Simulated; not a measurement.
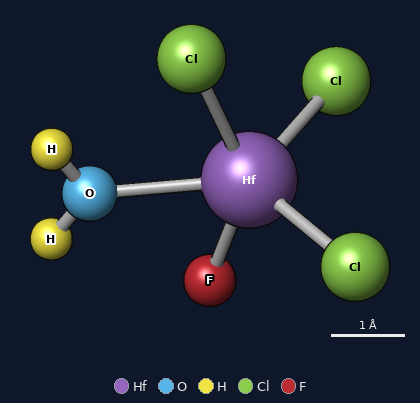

Fig. 1: The starting structure (ball-and-stick view, seen at a tilt). Sticks mark near contacts. Bond lengths as drawn: Cl–Hf 2.32 to 2.40 Å, F–Hf 1.92 Å, Hf–O 2.20 Å and H–O 0.98 Å.

**Molecular dynamics, with input and output: HfH₂Cl₃OF (part 1 of 3)**

System: HfH₂Cl₃OF.
Method: RKS LDA/def2-SVP.

It belongs to a series of runs on one base structure; here: dynamics from the highest image of the converged band.

### The input
```yaml
crystal:
  periodic: [false, false, false]
  atoms:
    - { symbol: Hf, position_ang: [0.278028, -0.530731, -0.109392] }
    - { symbol: O, position_ang: [-0.01452, -0.302611, 2.062242] }
    - { symbol: H, position_ang: [-0.60668, 0.406058, 2.399823] }
    - { symbol: Cl, position_ang: [1.994538, 0.485481, -1.302609] }
    - { symbol: Cl, position_ang: [-1.206598, 1.333795, 0.207708] }
    - { symbol: Cl, position_ang: [-1.020605, -1.842288, -1.522779] }
    - { symbol: F, position_ang: [1.260613, -1.911394, 0.793405] }
    - { symbol: H, position_ang: [0.368322, -0.896009, 2.741502] }
basis:
  gaussian: { orbitals: def2-SVP }
hamiltonian:
  xc: lda
md:
  timestep: 0.5
  n_steps: 200
  ensemble: nve
  temperature: 100.0
  initial_velocities: maxwell_boltzmann
  seed: 6759
```

Machine: 4 threads of Intel Xeon (Granite Rapids), 32 GiB of memory available, shared host.

Command:
```bash
dft run input.yaml --threads 4 --pin off --max-ram 5120MiB --backend cpu --events-out ev --progress --plain --runs-dir out
```

### What the program printed
```
Engine: dft, x86_64-unknown-linux-gnu
Functional definition: SPW92
  exchange = slater_x
  correlation = pw_c
1306 factors; their error is unknown
mean field evaluation 1: about -43503.1060 eV, gradient 5.9e1 eV
mean field evaluation 2: about -43466.6960 eV, gradient 1.6e2 eV
mean field evaluation 4: about -43508.6419 eV, gradient 1.3e1 eV
mean field evaluation 8: about -43508.8986 eV, gradient 9.9e-2 eV
mean field evaluation 16: about -43508.7989 eV, gradient 4.1e-5 eV
mean field -43508.79889885 eV, -1598.9188682098 hartree, gradient 4.1e-5 eV, S^2 0.000000; 0 other end points of the search recorded, 0 dependent functions left out
the calculation of the forces begins
reference -43508.79897241 eV, -1598.9188709127 hartree; 41, 41 occupied and 83, 83 virtual orbitals, 1306 factors
md step     0: t =     0.00 fs  T =   100.0 K  F+E_penalty+E_count = -43508.79889885 eV  E_kin = 0.077556 eV  conserved = -43508.72134285 eV  (27 SCF iters)
these checks for a lower state are left out or cut short: starts, cluster_reference, orbital_swaps, neighbouring_geometries, increment
1306 factors; their error is unknown
mean field -43508.79753874 eV, -1598.9188182265 hartree, gradient 8.6e-6 eV, S^2 0.000000; 0 other end points of the search recorded, 0 dependent functions left out
the calculation of the forces begins
reference -43508.79761232 eV, -1598.9188209304 hartree; 41, 41 occupied and 83, 83 virtual orbitals, 1306 factors
md step     1: t =     0.50 fs  T =    98.3 K  F+E_penalty+E_count = -43508.79753874 eV  E_kin = 0.076226 eV  conserved = -43508.72131228 eV  (32 SCF iters)
[... from here on the SCF iterations and repeated set-up lines of each step are left out, up to the last step ...]
md step     2: t =     1.00 fs  T =    93.9 K  F+E_penalty+E_count = -43508.79401528 eV  E_kin = 0.072800 eV  conserved = -43508.72121547 eV  (32 SCF iters)
md step     3: t =     1.50 fs  T =    88.7 K  F+E_penalty+E_count = -43508.78985373 eV  E_kin = 0.068756 eV  conserved = -43508.72109723 eV  (32 SCF iters)
md step     4: t =     2.00 fs  T =    84.9 K  F+E_penalty+E_count = -43508.78688732 eV  E_kin = 0.065867 eV  conserved = -43508.72102052 eV  (32 SCF iters)
md step     5: t =     2.50 fs  T =    84.2 K  F+E_penalty+E_count = -43508.78629770 eV  E_kin = 0.065269 eV  conserved = -43508.72102838 eV  (32 SCF iters)
md step     6: t =     3.00 fs  T =    86.2 K  F+E_penalty+E_count = -43508.78796573 eV  E_kin = 0.066851 eV  conserved = -43508.72111485 eV  (32 SCF iters)
md step     7: t =     3.50 fs  T =    89.4 K  F+E_penalty+E_count = -43508.79056037 eV  E_kin = 0.069331 eV  conserved = -43508.72122953 eV  (32 SCF iters)
md step     8: t =     4.00 fs  T =    91.5 K  F+E_penalty+E_count = -43508.79229953 eV  E_kin = 0.070988 eV  conserved = -43508.72131145 eV  (33 SCF iters)
md step     9: t =     4.50 fs  T =    91.0 K  F+E_penalty+E_count = -43508.79188374 eV  E_kin = 0.070560 eV  conserved = -43508.72132405 eV  (33 SCF iters)
md step    10: t =     5.00 fs  T =    87.4 K  F+E_penalty+E_count = -43508.78907490 eV  E_kin = 0.067806 eV  conserved = -43508.72126868 eV  (33 SCF iters)
md step    11: t =     5.50 fs  T =    81.9 K  F+E_penalty+E_count = -43508.78470049 eV  E_kin = 0.063526 eV  conserved = -43508.72117461 eV  (33 SCF iters)
md step    12: t =     6.00 fs  T =    76.2 K  F+E_penalty+E_count = -43508.78020599 eV  E_kin = 0.059124 eV  conserved = -43508.72108233 eV  (33 SCF iters)
md step    13: t =     6.50 fs  T =    72.2 K  F+E_penalty+E_count = -43508.77702467 eV  E_kin = 0.055998 eV  conserved = -43508.72102673 eV  (32 SCF iters)
md step    14: t =     7.00 fs  T =    70.9 K  F+E_penalty+E_count = -43508.77602390 eV  E_kin = 0.054996 eV  conserved = -43508.72102754 eV  (32 SCF iters)
md step    15: t =     7.50 fs  T =    72.3 K  F+E_penalty+E_count = -43508.77719050 eV  E_kin = 0.056106 eV  conserved = -43508.72108477 eV  (33 SCF iters)
md step    16: t =     8.00 fs  T =    75.4 K  F+E_penalty+E_count = -43508.77963190 eV  E_kin = 0.058454 eV  conserved = -43508.72117811 eV  (52 SCF iters)
md step    17: t =     8.50 fs  T =    78.2 K  F+E_penalty+E_count = -43508.78189891 eV  E_kin = 0.060627 eV  conserved = -43508.72127191 eV  (32 SCF iters)
md step    18: t =     9.00 fs  T =    78.9 K  F+E_penalty+E_count = -43508.78255423 eV  E_kin = 0.061229 eV  conserved = -43508.72132483 eV  (32 SCF iters)
md step    19: t =     9.50 fs  T =    76.7 K  F+E_penalty+E_count = -43508.78081375 eV  E_kin = 0.059506 eV  conserved = -43508.72130781 eV  (32 SCF iters)
md step    20: t =    10.00 fs  T =    71.9 K  F+E_penalty+E_count = -43508.77698229 eV  E_kin = 0.055760 eV  conserved = -43508.72122272 eV  (32 SCF iters)
md step    21: t =    10.50 fs  T =    66.1 K  F+E_penalty+E_count = -43508.77240327 eV  E_kin = 0.051294 eV  conserved = -43508.72110928 eV  (32 SCF iters)
md step    22: t =    11.00 fs  T =    61.6 K  F+E_penalty+E_count = -43508.76883404 eV  E_kin = 0.047805 eV  conserved = -43508.72102866 eV  (33 SCF iters)
md step    23: t =    11.50 fs  T =    59.9 K  F+E_penalty+E_count = -43508.76751536 eV  E_kin = 0.046489 eV  conserved = -43508.72102625 eV  (33 SCF iters)
md step    24: t =    12.00 fs  T =    61.1 K  F+E_penalty+E_count = -43508.76848380 eV  E_kin = 0.047381 eV  conserved = -43508.72110231 eV  (32 SCF iters)
md step    25: t =    12.50 fs  T =    63.6 K  F+E_penalty+E_count = -43508.77056867 eV  E_kin = 0.049356 eV  conserved = -43508.72121233 eV  (32 SCF iters)
md step    26: t =    13.00 fs  T =    65.5 K  F+E_penalty+E_count = -43508.77206136 eV  E_kin = 0.050763 eV  conserved = -43508.72129789 eV  (32 SCF iters)
md step    27: t =    13.50 fs  T =    64.8 K  F+E_penalty+E_count = -43508.77160761 eV  E_kin = 0.050287 eV  conserved = -43508.72132081 eV  (33 SCF iters)
md step    28: t =    14.00 fs  T =    61.3 K  F+E_penalty+E_count = -43508.76881124 eV  E_kin = 0.047534 eV  conserved = -43508.72127735 eV  (33 SCF iters)
md step    29: t =    14.50 fs  T =    55.6 K  F+E_penalty+E_count = -43508.76431212 eV  E_kin = 0.043120 eV  conserved = -43508.72119219 eV  (33 SCF iters)
md step    30: t =    15.00 fs  T =    49.4 K  F+E_penalty+E_count = -43508.75941735 eV  E_kin = 0.038315 eV  conserved = -43508.72110204 eV  (33 SCF iters)
md step    31: t =    15.50 fs  T =    44.5 K  F+E_penalty+E_count = -43508.75552800 eV  E_kin = 0.034487 eV  conserved = -43508.72104070 eV  (32 SCF iters)
md step    32: t =    16.00 fs  T =    42.0 K  F+E_penalty+E_count = -43508.75360070 eV  E_kin = 0.032571 eV  conserved = -43508.72102975 eV  (33 SCF iters)
md step    33: t =    16.50 fs  T =    42.2 K  F+E_penalty+E_count = -43508.75380673 eV  E_kin = 0.032734 eV  conserved = -43508.72107268 eV  (33 SCF iters)
md step    34: t =    17.00 fs  T =    44.3 K  F+E_penalty+E_count = -43508.75547721 eV  E_kin = 0.034324 eV  conserved = -43508.72115368 eV  (33 SCF iters)
md step    35: t =    17.50 fs  T =    46.6 K  F+E_penalty+E_count = -43508.75735448 eV  E_kin = 0.036113 eV  conserved = -43508.72124133 eV  (33 SCF iters)
md step    36: t =    18.00 fs  T =    47.4 K  F+E_penalty+E_count = -43508.75809358 eV  E_kin = 0.036797 eV  conserved = -43508.72129706 eV  (33 SCF iters)
md step    37: t =    18.50 fs  T =    45.9 K  F+E_penalty+E_count = -43508.75686312 eV  E_kin = 0.035572 eV  conserved = -43508.72129126 eV  (33 SCF iters)
md step    38: t =    19.00 fs  T =    42.0 K  F+E_penalty+E_count = -43508.75379194 eV  E_kin = 0.032571 eV  conserved = -43508.72122090 eV  (33 SCF iters)
md step    39: t =    19.50 fs  T =    37.2 K  F+E_penalty+E_count = -43508.74999454 eV  E_kin = 0.028876 eV  conserved = -43508.72111849 eV  (33 SCF iters)
md step    40: t =    20.00 fs  T =    33.6 K  F+E_penalty+E_count = -43508.74706450 eV  E_kin = 0.026027 eV  conserved = -43508.72103763 eV  (33 SCF iters)
md step    41: t =    20.50 fs  T =    32.5 K  F+E_penalty+E_count = -43508.74625171 eV  E_kin = 0.025229 eV  conserved = -43508.72102245 eV  (33 SCF iters)
md step    42: t =    21.00 fs  T =    34.4 K  F+E_penalty+E_count = -43508.74779283 eV  E_kin = 0.026713 eV  conserved = -43508.72107939 eV  (33 SCF iters)
md step    43: t =    21.50 fs  T =    38.2 K  F+E_penalty+E_count = -43508.75081054 eV  E_kin = 0.029635 eV  conserved = -43508.72117506 eV  (33 SCF iters)
md step    44: t =    22.00 fs  T =    42.0 K  F+E_penalty+E_count = -43508.75381642 eV  E_kin = 0.032557 eV  conserved = -43508.72125983 eV  (32 SCF iters)
md step    45: t =    22.50 fs  T =    44.1 K  F+E_penalty+E_count = -43508.75547033 eV  E_kin = 0.034174 eV  conserved = -43508.72129671 eV  (32 SCF iters)
md step    46: t =    23.00 fs  T =    43.7 K  F+E_penalty+E_count = -43508.75516275 eV  E_kin = 0.033887 eV  conserved = -43508.72127586 eV  (32 SCF iters)
md step    47: t =    23.50 fs  T =    41.2 K  F+E_penalty+E_count = -43508.75318502 eV  E_kin = 0.031973 eV  conserved = -43508.72121234 eV  (32 SCF iters)
md step    48: t =    24.00 fs  T =    37.9 K  F+E_penalty+E_count = -43508.75050771 eV  E_kin = 0.029373 eV  conserved = -43508.72113489 eV  (51 SCF iters)
md step    49: t =    24.50 fs  T =    35.1 K  F+E_penalty+E_count = -43508.74833299 eV  E_kin = 0.027259 eV  conserved = -43508.72107377 eV  (33 SCF iters)
md step    50: t =    25.00 fs  T =    34.2 K  F+E_penalty+E_count = -43508.74761346 eV  E_kin = 0.026562 eV  conserved = -43508.72105196 eV  (33 SCF iters)
md step    51: t =    25.50 fs  T =    35.6 K  F+E_penalty+E_count = -43508.74869060 eV  E_kin = 0.027613 eV  conserved = -43508.72107800 eV  (34 SCF iters)
md step    52: t =    26.00 fs  T =    38.7 K  F+E_penalty+E_count = -43508.75116049 eV  E_kin = 0.030018 eV  conserved = -43508.72114287 eV  (33 SCF iters)
md step    53: t =    26.50 fs  T =    42.3 K  F+E_penalty+E_count = -43508.75401693 eV  E_kin = 0.032795 eV  conserved = -43508.72122174 eV  (33 SCF iters)
md step    54: t =    27.00 fs  T =    44.8 K  F+E_penalty+E_count = -43508.75604832 eV  E_kin = 0.034768 eV  conserved = -43508.72128045 eV  (33 SCF iters)
md step    55: t =    27.50 fs  T =    45.2 K  F+E_penalty+E_count = -43508.75637090 eV  E_kin = 0.035081 eV  conserved = -43508.72128964 eV  (33 SCF iters)
md step    56: t =    28.00 fs  T =    43.4 K  F+E_penalty+E_count = -43508.75487814 eV  E_kin = 0.033638 eV  conserved = -43508.72124032 eV  (33 SCF iters)
md step    57: t =    28.50 fs  T =    40.2 K  F+E_penalty+E_count = -43508.75236010 eV  E_kin = 0.031206 eV  conserved = -43508.72115426 eV  (33 SCF iters)
md step    58: t =    29.00 fs  T =    37.5 K  F+E_penalty+E_count = -43508.75016018 eV  E_kin = 0.029085 eV  conserved = -43508.72107513 eV  (33 SCF iters)
md step    59: t =    29.50 fs  T =    36.7 K  F+E_penalty+E_count = -43508.74950566 eV  E_kin = 0.028462 eV  conserved = -43508.72104389 eV  (33 SCF iters)
md step    60: t =    30.00 fs  T =    38.4 K  F+E_penalty+E_count = -43508.75088349 eV  E_kin = 0.029809 eV  conserved = -43508.72107421 eV  (33 SCF iters)
md step    61: t =    30.50 fs  T =    42.1 K  F+E_penalty+E_count = -43508.75382911 eV  E_kin = 0.032683 eV  conserved = -43508.72114626 eV  (33 SCF iters)
md step    62: t =    31.00 fs  T =    46.4 K  F+E_penalty+E_count = -43508.75722245 eV  E_kin = 0.036000 eV  conserved = -43508.72122196 eV  (32 SCF iters)
md step    63: t =    31.50 fs  T =    49.8 K  F+E_penalty+E_count = -43508.75987095 eV  E_kin = 0.038604 eV  conserved = -43508.72126700 eV  (32 SCF iters)
md step    64: t =    32.00 fs  T =    51.3 K  F+E_penalty+E_count = -43508.76104554 eV  E_kin = 0.039780 eV  conserved = -43508.72126554 eV  (32 SCF iters)
md step    65: t =    32.50 fs  T =    51.0 K  F+E_penalty+E_count = -43508.76074056 eV  E_kin = 0.039518 eV  conserved = -43508.72122239 eV  (32 SCF iters)
md step    66: t =    33.00 fs  T =    49.6 K  F+E_penalty+E_count = -43508.75960787 eV  E_kin = 0.038450 eV  conserved = -43508.72115772 eV  (32 SCF iters)
md step    67: t =    33.50 fs  T =    48.4 K  F+E_penalty+E_count = -43508.75864463 eV  E_kin = 0.037547 eV  conserved = -43508.72109791 eV  (32 SCF iters)
md step    68: t =    34.00 fs  T =    48.6 K  F+E_penalty+E_count = -43508.75877608 eV  E_kin = 0.037709 eV  conserved = -43508.72106701 eV  (33 SCF iters)
md step    69: t =    34.50 fs  T =    50.8 K  F+E_penalty+E_count = -43508.76048025 eV  E_kin = 0.039402 eV  conserved = -43508.72107820 eV  (33 SCF iters)
md step    70: t =    35.00 fs  T =    54.7 K  F+E_penalty+E_count = -43508.76358269 eV  E_kin = 0.042454 eV  conserved = -43508.72112834 eV  (33 SCF iters)
md step    71: t =    35.50 fs  T =    59.4 K  F+E_penalty+E_count = -43508.76730165 eV  E_kin = 0.046103 eV  conserved = -43508.72119904 eV  (33 SCF iters)
md step    72: t =    36.00 fs  T =    63.5 K  F+E_penalty+E_count = -43508.77054367 eV  E_kin = 0.049283 eV  conserved = -43508.72126107 eV  (33 SCF iters)
md step    73: t =    36.50 fs  T =    65.9 K  F+E_penalty+E_count = -43508.77236200 eV  E_kin = 0.051076 eV  conserved = -43508.72128575 eV  (33 SCF iters)
md step    74: t =    37.00 fs  T =    65.9 K  F+E_penalty+E_count = -43508.77239332 eV  E_kin = 0.051133 eV  conserved = -43508.72126021 eV  (33 SCF iters)
md step    75: t =    37.50 fs  T =    64.3 K  F+E_penalty+E_count = -43508.77104980 eV  E_kin = 0.049854 eV  conserved = -43508.72119610 eV  (33 SCF iters)
md step    76: t =    38.00 fs  T =    62.2 K  F+E_penalty+E_count = -43508.76933344 eV  E_kin = 0.048208 eV  conserved = -43508.72112573 eV  (33 SCF iters)
md step    77: t =    38.50 fs  T =    60.9 K  F+E_penalty+E_count = -43508.76834056 eV  E_kin = 0.047257 eV  conserved = -43508.72108399 eV  (33 SCF iters)
md step    78: t =    39.00 fs  T =    61.4 K  F+E_penalty+E_count = -43508.76872578 eV  E_kin = 0.047637 eV  conserved = -43508.72108899 eV  (33 SCF iters)
md step    79: t =    39.50 fs  T =    63.5 K  F+E_penalty+E_count = -43508.77042052 eV  E_kin = 0.049287 eV  conserved = -43508.72113384 eV  (33 SCF iters)
md step    80: t =    40.00 fs  T =    66.4 K  F+E_penalty+E_count = -43508.77272999 eV  E_kin = 0.051536 eV  conserved = -43508.72119441 eV  (51 SCF iters)
md step    81: t =    40.50 fs  T =    68.9 K  F+E_penalty+E_count = -43508.77470364 eV  E_kin = 0.053461 eV  conserved = -43508.72124264 eV  (32 SCF iters)
md step    82: t =    41.00 fs  T =    70.0 K  F+E_penalty+E_count = -43508.77557056 eV  E_kin = 0.054311 eV  conserved = -43508.72125917 eV  (32 SCF iters)
md step    83: t =    41.50 fs  T =    69.4 K  F+E_penalty+E_count = -43508.77505146 eV  E_kin = 0.053813 eV  conserved = -43508.72123815 eV  (32 SCF iters)
md step    84: t =    42.00 fs  T =    67.4 K  F+E_penalty+E_count = -43508.77345239 eV  E_kin = 0.052263 eV  conserved = -43508.72118909 eV  (32 SCF iters)
md step    85: t =    42.50 fs  T =    65.0 K  F+E_penalty+E_count = -43508.77152325 eV  E_kin = 0.050392 eV  conserved = -43508.72113170 eV  (32 SCF iters)
md step    86: t =    43.00 fs  T =    63.3 K  F+E_penalty+E_count = -43508.77014896 eV  E_kin = 0.049060 eV  conserved = -43508.72108888 eV  (33 SCF iters)
md step    87: t =    43.50 fs  T =    63.1 K  F+E_penalty+E_count = -43508.76999098 eV  E_kin = 0.048913 eV  conserved = -43508.72107801 eV  (33 SCF iters)
md step    88: t =    44.00 fs  T =    64.6 K  F+E_penalty+E_count = -43508.77121586 eV  E_kin = 0.050112 eV  conserved = -43508.72110423 eV  (33 SCF iters)
md step    89: t =    44.50 fs  T =    67.4 K  F+E_penalty+E_count = -43508.77341700 eV  E_kin = 0.052259 eV  conserved = -43508.72115772 eV  (33 SCF iters)
md step    90: t =    45.00 fs  T =    70.3 K  F+E_penalty+E_count = -43508.77576951 eV  E_kin = 0.054553 eV  conserved = -43508.72121680 eV  (33 SCF iters)
```

The LDA/def2-SVP dynamics run behind this (8 atoms in its input) took 1.8 min on 4 threads of Intel Xeon 6975P-C (Granite Rapids). The machine was shared with other jobs. The program was a development build.
